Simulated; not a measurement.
# Calculations on Si2H6O and related structures

Part 1: Relaxation

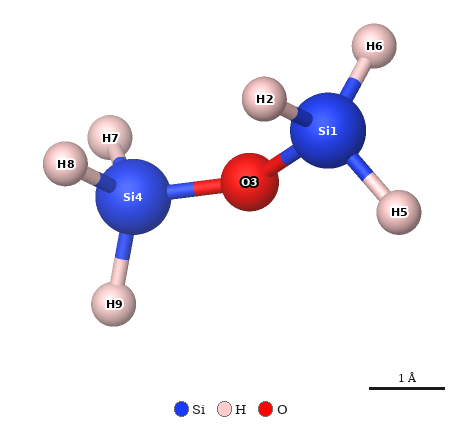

Si2H6O, before the relaxation. Style: ball-and-stick. Shown at a tilt.

These are results of RKS PBE0-D4/def2-TZVP, not measurements.

Input
```yaml
crystal:
  periodic: [false, false, false]
  atoms:
    - {symbol: Si, position_ang: [-0.266884, 0.078722, -0.264830]}
    - {symbol: H, position_ang: [1.195381, 0.312626, -0.148994]}
    - {symbol: O, position_ang: [-0.613165, -1.070360, 0.885440]}
    - {symbol: Si, position_ang: [-0.069947, -1.858947, 2.195548]}
    - {symbol: H, position_ang: [-0.680554, -0.556720, -1.537179]}
    - {symbol: H, position_ang: [-1.091540, 1.250285, 0.116219]}
    - {symbol: H, position_ang: [-0.782631, -1.391916, 3.415653]}
    - {symbol: H, position_ang: [1.390889, -1.631416, 2.386823]}
    - {symbol: H, position_ang: [-0.308372, -3.318093, 2.038473]}
basis:
  gaussian: {orbitals: def2-TZVP}
hamiltonian: {xc: pbe0, dispersion: d4}
relax: {f_tol: 0.005, max_steps: 200}
```

Run as
```bash
dft run in.yaml --threads 8 --pin off --events-out ev --progress --plain --max-ram 19148MiB
```

**Predict the outcome.**

The energy falls by 2.01 kcal/mol in 34 accepted moves (36 points after the start). Largest force component: 1.1 eV/Å at the start, 0.00088 eV/Å at the end. The line search rejected the trial steps at points 7, 13 of the run, counted from 0. The forces were under the threshold at step 5 (counted from 0), but the run went on from there. The largest move after the best rigid fit is that of O3, 0.42 Å. Largest moves by element: O 0.42 Å, H 0.32 Å, Si 0.06 Å. Some distances before and after: Si1–O3 1.662 → 1.634 Å, O3–Si4 1.623 → 1.634 Å, Si4–H9 1.487 → 1.483 Å, Si1–H6 1.483 → 1.487 Å. Among the angles between lasting bonds that change: H2–Si1–O3 105.1° → 110.2°, H2–Si1–H6 113.8° → 109.0°, H2–Si1–H5 114.2° → 109.6°. Among other motions, groups turn about O3–Si4 by about 50°, Si1–O3 by about 50°.

History of the run:

```csv
step,"E − E(0), kcal/mol","largest force component, eV/Å",note
0,0.00,1.0997,
1,-1.77,0.6510,
2,-1.96,0.2055,
3,-1.98,0.1872,
4,-1.99,0.0065,
5,-1.99,0.0007,
6,-1.99,0.0266,
7,-1.99,0.0229,rejected
8,-1.99,0.0131,
9,-1.99,0.0017,
10,-2.00,0.0062,
11,-2.00,0.0130,
13,-2.00,0.0280,rejected
14,-2.00,0.0110,
15,-2.00,0.0192,
17,-2.00,0.0114,
18,-2.00,0.0091,
20,-2.01,0.0197,
21,-2.01,0.0127,
22,-2.01,0.0093,
24,-2.01,0.0211,
25,-2.01,0.0209,
26,-2.01,0.0175,
28,-2.01,0.0187,
29,-2.01,0.0250,
31,-2.01,0.0164,
32,-2.01,0.0233,
33,-2.01,0.0222,
35,-2.01,0.0054,
36,-2.01,0.0009,
```

The structure at the end:

```xyz
9

Si   -0.2585    0.0265   -0.2426
H     1.1318    0.5370   -0.3690
O    -0.2897   -1.2887    0.7261
Si   -0.0374   -1.9037    2.2185
H    -0.7670   -0.3684   -1.5782
H    -1.1182    1.1000    0.3219
H    -0.8575   -1.1726    3.2200
H     1.3975   -1.7821    2.5871
H    -0.4279   -3.3339    2.2033
```

The end point in the same view:

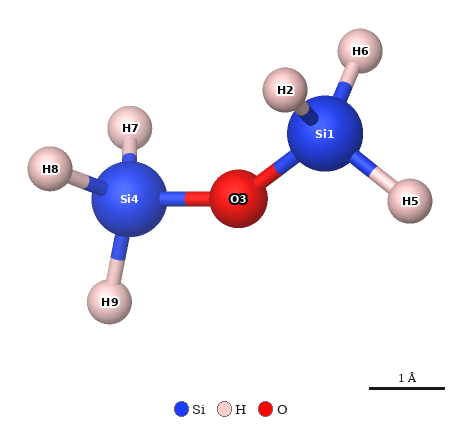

Part 2: Relaxation

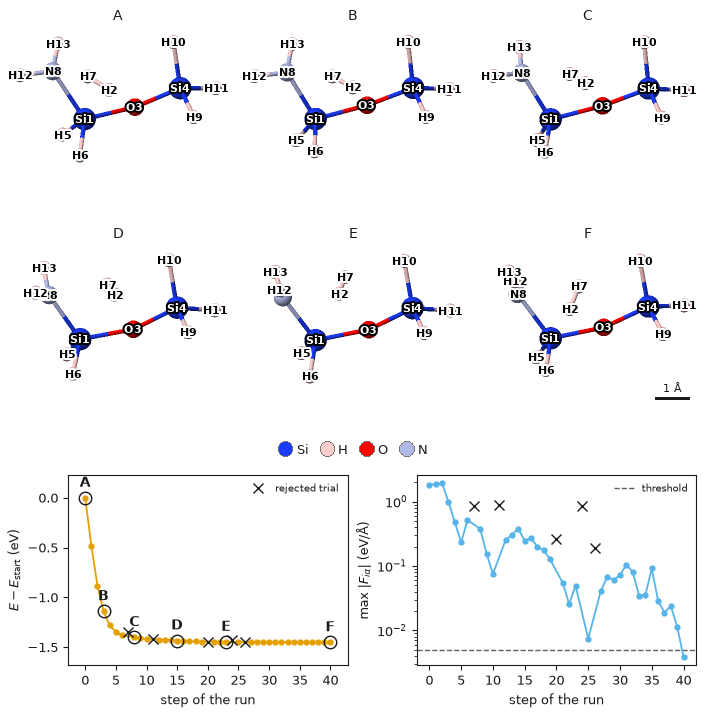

Frames of a relaxation of Si$_{2}$NH$_{9}$O (started from a transition state, displaced along its imaginary mode), marked on the history of the run. A ball-and-stick model, seen at a tilt.

Theory: RKS PBE0-D4/def2-TZVP. (force threshold 0.005 eV/Å; at most 200 steps)

**What happens along the run?**

The largest move after the best rigid fit is that of H7, 1.48 Å. By element the largest moves are H 1.48 Å, N 0.56 Å, Si 0.41 Å, O 0.09 Å. Some distances before and after: H7–N8 1.494 → 3.427 Å, Si1–H7 1.995 → 3.679 Å, Si1–H2 2.094 → 3.517 Å, Si1–N8 1.801 → 1.703 Å. Bond angles that change, for instance: Si1–O3–Si4 133.7° → 146.4°, O3–Si1–H6 117.7° → 107.8°, Si1–N8–H13 115.3° → 122.0°. Over 35 accepted moves (40 points after the start) the energy falls by 1.451 eV. The largest force component goes from 1.8 to 0.0039 eV/Å. The line search rejected the trial steps at points 7, 11, 20, 24, 26 of the run, counted from 0. Cost: 71 s on 8 threads of Arm Neoverse V1, on a shared host. From step 0 to 3: H2 moves most (0.57 Å), energy −1.138 eV. From step 3 to 8: H2 moves most (0.68 Å), energy −0.261 eV. From step 8 to 15: H12 moves most (0.45 Å), energy −0.033 eV. From step 15 to 23: H atoms move most (0.29 Å), energy −0.014 eV. From step 23 to 40: H2 moves most (0.50 Å), energy −0.005 eV.

```csv
step,"E − E(0), eV","largest force component, eV/Å",note
0,0.0000,1.8256,
1,-0.4797,1.8693,
2,-0.8831,1.9156,
3,-1.1380,0.9963,
4,-1.2812,0.4802,
5,-1.3429,0.2327,
6,-1.3785,0.5151,
7,-1.3493,0.8541,rejected
8,-1.3987,0.3788,
9,-1.4101,0.1556,
10,-1.4177,0.0756,
12,-1.4220,0.2534,
13,-1.4260,0.3056,
15,-1.4321,0.2481,
16,-1.4356,0.2719,
18,-1.4411,0.1769,
19,-1.4432,0.1268,
21,-1.4444,0.0545,
23,-1.4460,0.0497,
24,-1.4275,0.8460,rejected
26,-1.4465,0.1888,rejected
27,-1.4471,0.0416,
29,-1.4479,0.0610,
31,-1.4488,0.1050,
32,-1.4492,0.0810,
34,-1.4502,0.0356,
35,-1.4503,0.0916,
37,-1.4505,0.0190,
38,-1.4506,0.0240,
40,-1.4506,0.0039,
```

Part 3: Reaction

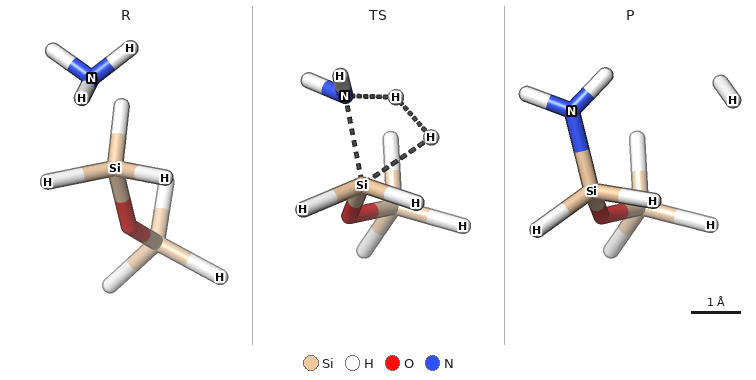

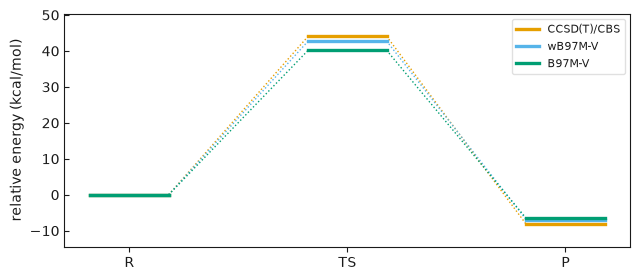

A reaction step of Si$_{2}$NH$_{9}$O, with its energy diagram. A stick model, seen from a free direction. Dashed sticks mark bonds that form or break.

Stationary points at PBE0-D4/def2-TZVP, single-point energies with CCSD(T)/CBS, wB97M-V, B97M-V (def2-TZVPP where no basis is named). The energies are electronic, without zero-point or thermal terms, and both ends are the minima reached downhill from the saddle, with any fragments still in contact. CCSD(T)/CBS stands for a frozen-core estimate: MP2 correlation extrapolated from def2-TZVPP and def2-QZVPP, CCSD(T) minus MP2 from the smaller set.

Q: Describe the step and its energetics.

A: Counted by bonded pieces, R holds NH₃ + Si₂H₆O and P holds H₂ + Si₂H₇NO. From R over the saddle to P, bonds form: N–Si (2.59 → 1.87 → 1.70 Å), H–H (2.88 → 1.19 → 0.75 Å). Bonds break: H–Si (1.49 → 1.94 → 3.52 Å), H–N (1.01 → 1.18 → 3.43 Å). The saddle has one imaginary mode, 1257i cm⁻¹. With CCSD(T)/CBS the barrier is 44.1 kcal/mol from R and 52.3 kcal/mol from P, and P lies 8.2 kcal/mol below R.

```csv
level,barrier from R (kcal/mol),barrier from P (kcal/mol),P less R (kcal/mol)
CCSD(T)/CBS,44.1,52.3,−8.2
wB97M-V,42.8,49.6,−6.9
B97M-V,40.2,46.7,−6.5
```

Against CCSD(T)/CBS, wB97M-V comes closest on the barrier from R (−1.3 kcal/mol) and B97M-V misses most (−3.9 kcal/mol).

Limits of the set-up: the start holds two separate molecules, 2.6 Å apart at their closest, whose relative position is a soft coordinate.
